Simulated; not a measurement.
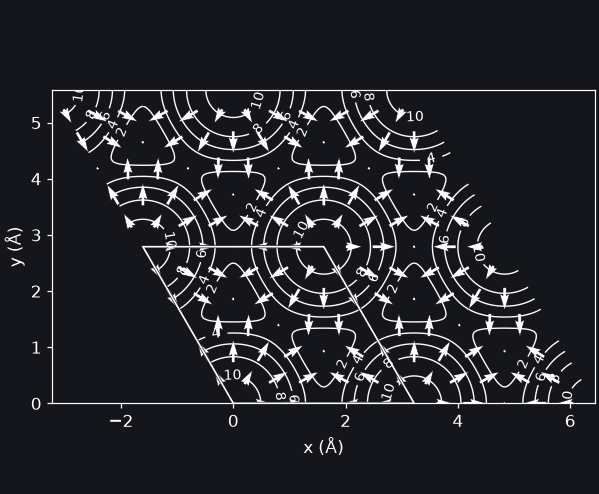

Energy landscape of a bilayer of two WSeS sheets of the 1H type, the upper one turned upside down (mirrored in its plane) (6 atoms in the cell). The upper layer of a bilayer is slid over the lower one; relaxed at each slide: the heights of all atoms; the origin of the map has S5 above S2. Places are given modulo a cell vector. The map is drawn in real space over the plane of the slide. Grid: 6 × 6 points; 7 points were computed and 29 follow by symmetry. Energies are in meV/Å², from the lowest grid point. All numbers below come from an electronic-structure code, DFT PBE+D3(BJ), scalar-relativistic, plane waves, PAW. Settings: cutoff 420 eV, k-mesh 9×9×1, gaussian smearing 0.05 eV, no spin polarisation.

In the figure: contour lines labelled in meV/Å², arrows along the force (downhill), their lengths compressed, the outline of one cell of the 2 × 2 shown. Between grid points the surface is interpolated. 

### Where are the wells?

The lowest grid point is at (2/6, 4/6) of the cell vectors; the map holds 2 wells of about this depth. The highest grid point, (0/6, 0/6) of the cell vectors, lies 11.0 meV/Å² above the lowest. On the interpolated surface the easiest way out of the lowest well to a well of about the same depth near (4/6, 2/6) of the cell vectors passes a barrier of about 2.4 meV/Å². Facing atoms of the upper layer at the lowest point: S above a hollow, the W behind them above S; at the highest: S above S, the W behind them above W. The relaxed distance between the facing planes is 2.88 Å at the lowest and 3.51 Å at the highest point.

Grid values (meV/Å²):

| second ↓, first → | 0/6 | 1/6 | 2/6 | 3/6 | 4/6 | 5/6 |
| --- | --- | --- | --- | --- | --- | --- |
| 5/6 | 9.8 | 7.2 | 2.5 | 2.5 | 7.2 | 9.8 |
| 4/6 | 6.0 | 2.5 | 0.0 | 2.5 | 6.0 | 7.2 |
| 3/6 | 2.4 | 2.5 | 2.5 | 2.4 | 2.5 | 2.5 |
| 2/6 | 6.0 | 7.2 | 6.0 | 2.5 | 0.0 | 2.5 |
| 1/6 | 9.8 | 9.8 | 7.2 | 2.5 | 2.5 | 7.2 |
| 0/6 | 11.0 | 9.8 | 6.0 | 2.4 | 6.0 | 9.8 |

Each point was launched as `dft run input.yaml --threads 1 --pin off --max-ram 3072MiB --backend cpu --events-out ev --progress --plain --runs-dir out`. Time for the 7 points that were run: 15 min on 1 thread of Arm Neoverse V1, on a shared host.
